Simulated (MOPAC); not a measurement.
# SiH4S2 (Si(SH)2H2), step by step, part 2 of 2

MOPAC 23.2.5. Earlier steps stand in the parts before.

### 5 Base: a saddle-point search at PM6-D3 (run 4)

run.mop reads:

```
PM6-D3 GNORM=0.1 CYCLES=150 TS SINGLET AUX(PRECISION=6) T=10M THREADS=1
H4S2Si

Si    -0.362087 +1     0.061225 +1    -0.549373 +1
S     -0.720541 +1     0.730128 +1     1.339385 +1
H     -0.990749 +1     1.705271 +1    -0.031221 +1
S      1.590754 +1    -0.093118 +1    -1.361145 +1
H      2.232798 +1    -0.737769 +1    -0.352317 +1
H     -0.888732 +1     1.449440 +1    -1.106235 +1
H     -1.210925 +1    -0.998863 +1    -1.072382 +1
```

Launch:

```bash
mopac run.mop
```

run.out:

```text
MOPAC v23.2.5
PM6-D3 CALCULATION RESULTS
[...]
 *  GNORM      - EXIT WHEN GRADIENT NORM DROPS BELOW 0.100
[...]
           Empirical Formula: H4 Si S2  =     7 atoms
      MOLECULAR POINT GROUP   :   C1
[...]
 CYCLE:     1 TIME:   0.113 TIME LEFT: 10.00M  GRAD.:    15.881 HEAT: -1.658055
[...]
 CYCLE:    43 TIME:   0.004 TIME LEFT:  9.99M  GRAD.:     0.093 HEAT: -3.475179
[...]
     SCF FIELD WAS ACHIEVED
[...]
          FINAL HEAT OF FORMATION =         -3.47518 KCAL/MOL =     -14.54015 KJ/MOL
          COSMO AREA              =        122.22 SQUARE ANGSTROMS
          COSMO VOLUME            =        113.69 CUBIC ANGSTROMS
          GRADIENT NORM           =          0.09320          =       0.03523 PER ATOM
          IONIZATION POTENTIAL    =          9.408238 EV
          HOMO LUMO ENERGIES (EV) =         -9.408 -0.577
          NO. OF FILLED LEVELS    =         10
          MOLECULAR WEIGHT        =         96.2371         POINT GROUP:  C1
[...]
                             CARTESIAN COORDINATES
   1   Si       -0.348751638     0.126397047    -0.583843085
   2    S       -0.750139563     0.661960317     1.355647203
   3    H       -1.001625101     1.709115744     0.133973590
   4    S        1.564902813    -0.349311595    -1.324786239
   5    H        2.402778895     0.383739756    -0.548801374
   6    H       -0.761365312     1.584866887    -0.977409481
   7    H       -1.255058511    -0.774299285    -1.284736335
           Empirical Formula: H4 Si S2  =     7 atoms
      MOLECULAR POINT GROUP   :   C1
[...]
              NET ATOMIC CHARGES AND DIPOLE CONTRIBUTIONS
  ATOM NO.   TYPE          CHARGE      No. of ELECS.   s-Pop       p-Pop       d-Pop
    1         Si           0.550136        3.4499     1.11899     1.43090     0.89997
    2          S          -0.648802        6.6488     1.94453     4.58669     0.11758
    3          H           0.349893        0.6501     0.65011
    4          S          -0.436419        6.4364     1.89903     4.42422     0.11317
    5          H           0.216694        0.7833     0.78331
    6          H          -0.031171        1.0312     1.03117
    7          H          -0.000330        1.0003     1.00033
 DIPOLE           X         Y         Z       TOTAL
 POINT-CHG.    -0.931     2.039    -3.188     3.897
 HYBRID         0.921    -0.554     1.519     1.861
 SUM           -0.010     1.485    -1.669     2.234
[...]
 * JOB ENDED NORMALLY *
[...]
```

It took 0.5 s on 1 thread of Arm Neoverse N1, shared host.

Step by step:

```
step  energy from the first frame kept (eV)  largest force (eV/Å)
   0                                 0.0000                0.5064
   2                                -0.0029                0.1851
   4                                -0.0128                0.6366
   6                                -0.0233                0.0958
   8                                -0.0345                0.1164
  10                                -0.0488                0.2623
  12                                -0.0700                0.2138
  14                                -0.0762                0.1265
  16                                -0.0775                0.0674
  18                                -0.0780                0.0251
  20                                -0.0782                0.0251
  22                                -0.0784                0.0222
  24                                -0.0785                0.0201
  26                                -0.0786                0.0158
  28                                -0.0786                0.0243
  30                                -0.0787                0.0095
  32                                -0.0788                0.0061
  34                                -0.0788                0.0049
  36                                -0.0788                0.0033
  38                                -0.0788                0.0029
  40                                -0.0788                0.0029
  42                                -0.0788                0.0024
```

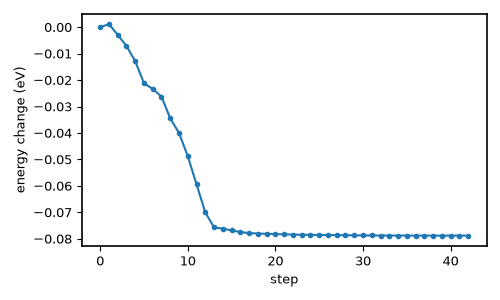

Energy along the run.

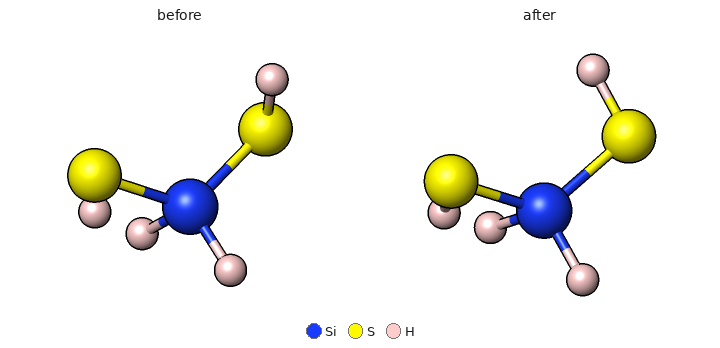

Before and after, at one scale.

After the run. Bond lengths: Si1–S2 2.052 Å, Si1–S4 2.107 Å, S2–H3 1.629 Å, S4–H5 1.357 Å, Si1–H6 1.566 Å, Si1–H7 1.457 Å. Angles: S2–Si1–S4 124.7°, Si1–S2–H3 59.3°, S2–Si1–H6 86.7°, S2–Si1–H7 119.6°, S4–Si1–H6 111.2°, S4–Si1–H7 104.8°, Si1–S4–H5 103.8°, H6–Si1–H7 106.9°.

### 6 Base: vibrational wavenumbers at PM6-D3 (run 5)

mol.mop reads:

```
THERMO FORCE PM6-D3 THREADS=1 AUX(PRECISION=6)


Si    -0.348752 1     0.126397 1    -0.583843 1
S     -0.750140 1     0.661960 1     1.355647 1
H     -1.001625 1     1.709116 1     0.133974 1
S      1.564903 1    -0.349312 1    -1.324786 1
H      2.402779 1     0.383740 1    -0.548801 1
H     -0.761365 1     1.584867 1    -0.977409 1
H     -1.255059 1    -0.774299 1    -1.284736 1
```

Launch:

```bash
mopac mol.mop
```

mol.out:

```text
MOPAC v23.2.5
PM6-D3 CALCULATION RESULTS
[...]
           Empirical Formula: H4 Si S2  =     7 atoms
      MOLECULAR POINT GROUP   :   C1
[...]
 DIPOLE           X         Y         Z       TOTAL
 POINT-CHG.    -2.299     3.108     0.493     3.897
 HYBRID         1.111    -1.245    -0.823     1.861
 SUM           -1.188     1.863    -0.331     2.234
          GRADIENT NORM =   0.07848
[...]
         ENERGY IS NOT MEANINGFULL. ZERO POINT ENERGY PRINTED
[...]
 FREQUENCY         -1365.02         Si1 -- H 3         -59.0% (-74.6%)      5.7%
[...]
 FREQUENCY           141.17         Si1 -- S 4         +26.0% (210.4%)      0.0%
[...]
 FREQUENCY          1838.95         S 2 -- H 3         +48.9% ( 87.6%)     52.9%
[...]
 FREQUENCY          2126.62         Si1 -- H 6         +50.2% ( 69.3%)     83.1%
[...]
 FREQUENCY          2147.01         Si1 -- H 7         +54.2% ( 72.3%)     98.1%
[...]
 FREQUENCY          2658.39         S 4 -- H 5         +99.9% (100.0%)    100.0%
[...]
   TEMP. (K)   PARTITION FUNCTION   H.O.F.    ENTHALPY  HEAT CAPACITY ENTROPY
                                   KCAL/MOL   CAL/MOLE    CAL/K/MOL  CAL/K/MOL
 298.00  VIB.     0.5450D+01                  1565.3182    11.4625     8.6224
         ROT.     0.9948D+05                   888.2803     2.9808    25.8489
         INT.     0.5422D+06                  2453.5985    14.4433    34.4713
         TRA.     0.9127D+27                  1480.4672     4.9680    39.6014
         TOT.                       -3.475    3934.0657    19.4113    74.0727
 200.00  VIB.     0.2379D+01                   625.8074     7.5485     4.8513
         ROT.     0.5469D+05                   596.1613     2.9808    24.6602
[...]
           FORCE CONSTANT IN CARTESIAN COORDINATES (Millidynes/A)
    ATOM   CHEMICAL       X               Y               Z
   NUMBER   SYMBOL  FORCE CONSTANT  FORCE CONSTANT  FORCE CONSTANT
      1      Si        4.756776        3.429215        3.718171
      2       S        3.728404        0.803949        0.211515
      3       H       -0.328821        1.422017        0.217031
      4       S        2.406085        0.576302        4.024111
      5       H        1.303960        0.112359        2.863394
      6       H        0.710716        2.283775        0.348094
      7       H        0.820565        0.353041        1.952454
[...]
 * JOB ENDED NORMALLY *
[...]
```

Wall time 0.34 s (1 thread of Arm Neoverse N1, shared host).

### 7 Base: a reaction path at PM6-D3 (path step 0.2 angstrom) (run 6)

job.mop reads:

```
pm6-d3 irc=1* singlet x-priority=0.2 cycles=60 threads=1 aux(precision=6)
irc of H4S2Si

Si    -0.348752 +1     0.126397 +1    -0.583843 +1
S     -0.750140 +1     0.661960 +1     1.355647 +1
H     -1.001625 +1     1.709116 +1     0.133974 +1
S      1.564903 +1    -0.349312 +1    -1.324786 +1
H      2.402779 +1     0.383740 +1    -0.548801 +1
H     -0.761365 +1     1.584867 +1    -0.977409 +1
H     -1.255059 +1    -0.774299 +1    -1.284736 +1
```

Launch:

```bash
mopac job.mop
```

job.out:

```text
MOPAC v23.2.5
PM6-D3 CALCULATION RESULTS
[...]
          CARTESIAN COORDINATES
    NO.       ATOM           X           Y           Z
     1        Si         -0.3488      0.1264     -0.5838
     2         S         -0.7501      0.6620      1.3556
     3         H         -1.0016      1.7091      0.1340
     4         S          1.5649     -0.3493     -1.3248
     5         H          2.4028      0.3837     -0.5488
     6         H         -0.7614      1.5849     -0.9774
     7         H         -1.2551     -0.7743     -1.2847
           Empirical Formula: H4 Si S2  =     7 atoms
      MOLECULAR POINT GROUP   :   C1
[...]
 DIPOLE           X         Y         Z       TOTAL
 POINT-CHG.    -2.299     3.108     0.493     3.897
 HYBRID         1.111    -1.244    -0.823     1.860
 SUM           -1.188     1.863    -0.331     2.234
          GRADIENT NORM =   0.09356
[...]
     POINT   POTENTIAL  +  ENERGY LOST   =   TOTAL      ERROR    REF%   MOVEMENT
       1      -3.47518      0.00000         -3.47518   0.00000     1   %  0.0000
[...]
     POINT   POTENTIAL  +  ENERGY LOST   =   TOTAL      ERROR    REF%   MOVEMENT
       1      -3.47517      0.00000         -3.47517   0.00000     1   %  0.0000
[...]
 * JOB ENDED NORMALLY *
[...]
```

Wall time 13 s (1 thread of Arm Neoverse N1, shared host).

Step by step:

```
step  energy from the first frame kept (eV)
   0                                 0.0000
   2                                 0.0024
   4                                 0.0074
   6                                 0.0167
   8                                 0.0317
  10                                 0.0531
  12                                 0.0954
  14                                 0.1800
  16                                 0.3253
  18                                 0.5314
  20                                 0.7767
  22                                 0.9451
  24                                 0.7291
  26                                 0.3859
  28                                 0.1003
  30                                -0.1001
  32                                -0.2234
  34                                -0.2915
  36                                -0.3261
  38                                -0.3385
  40                                -0.3436
  41                                -0.3459
```

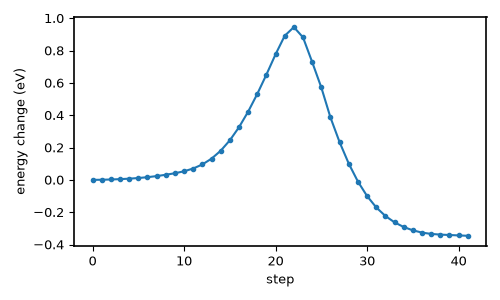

Energy along the run.

### 8 What came out

What follows sums up all 2 parts.

```
                                quantity                   value
            run 1, PM6-D3: dipole moment                  0.21 D
              run 1, PM6-D3: HOMO energy                -9.42 eV
              run 1, PM6-D3: LUMO energy                -0.58 eV
            run 1, PM6-D3: HOMO–LUMO gap                 8.83 eV
        run 1, PM6-D3: heat of formation          -26.2 kcal/mol
              base, run 2: dipole moment                  3.56 D
                base, run 2: HOMO energy                -9.18 eV
                base, run 2: LUMO energy                -0.96 eV
              base, run 2: HOMO–LUMO gap                 8.22 eV
          base, run 2: heat of formation          -33.3 kcal/mol
            run 3, PM6-D3: dipole moment                  1.86 D
              run 3, PM6-D3: HOMO energy                -9.30 eV
              run 3, PM6-D3: LUMO energy                -0.75 eV
            run 3, PM6-D3: HOMO–LUMO gap                 8.55 eV
        run 3, PM6-D3: heat of formation           -1.7 kcal/mol
              base, run 4: dipole moment                  2.23 D
                base, run 4: HOMO energy                -9.41 eV
                base, run 4: LUMO energy                -0.58 eV
              base, run 4: HOMO–LUMO gap                 8.83 eV
          base, run 4: heat of formation           -3.5 kcal/mol
          base, run 5: heat of formation           -3.5 kcal/mol
 base, run 5: lowest harmonic wavenumber  1365i cm⁻¹ (imaginary)
base, run 5: highest harmonic wavenumber               2658 cm⁻¹
          base, run 6: heat of formation           -3.5 kcal/mol
```

**Reading.** The optimisation (run 1, PM6-D3) took 29 steps and changed the energy by -0.100 eV. The optimisation (base, run 2) took 50 steps and changed the energy by -7.442 eV. Bonds broke or formed on the way. 1 mode is imaginary (lowest 1365i cm⁻¹): a first-order saddle point.
